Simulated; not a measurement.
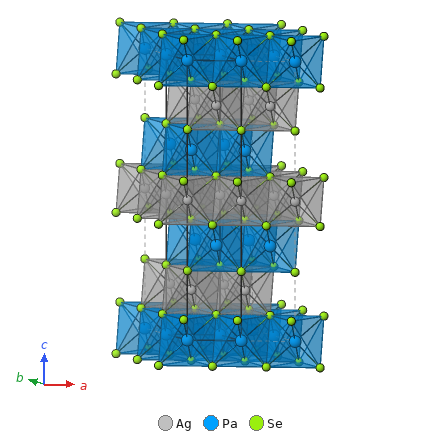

Polyhedra are drawn about Ag and Pa (bonds: Ag–Se below 3.3 Å and Pa–Se below 3.3 Å); other atoms are plain spheres.

PaAgSe2 (space group R-3m, No. 166): the geometry relaxed at fixed volume with DFT PBE+U, scalar-relativistic, plane waves, PAW; the starting structure was generated, so it need not be a known form of this composition.

> What figure surrounds each Ag or Pa atom, and what does it share with the other drawn polyhedra?

Ag: AgSe6 octahedron, sharing edges with twelve neighbours and corners with six neighbours; Pa: PaSe6 octahedron, sharing corners with six neighbours and edges with twelve neighbours.

> What is the connectivity of the polyhedra: isolated, groups, chains, layers or framework?

They form a three-dimensional framework of corner- and edge-sharing octahedra.

A run of the PBE+U fixed-volume relaxation behind this (4 atoms in its input) needed 68 s of wall time on 2 threads of Arm Neoverse V1, with a peak memory of 0.88 GiB. The host was shared, so the time is rough. The program was a development build.
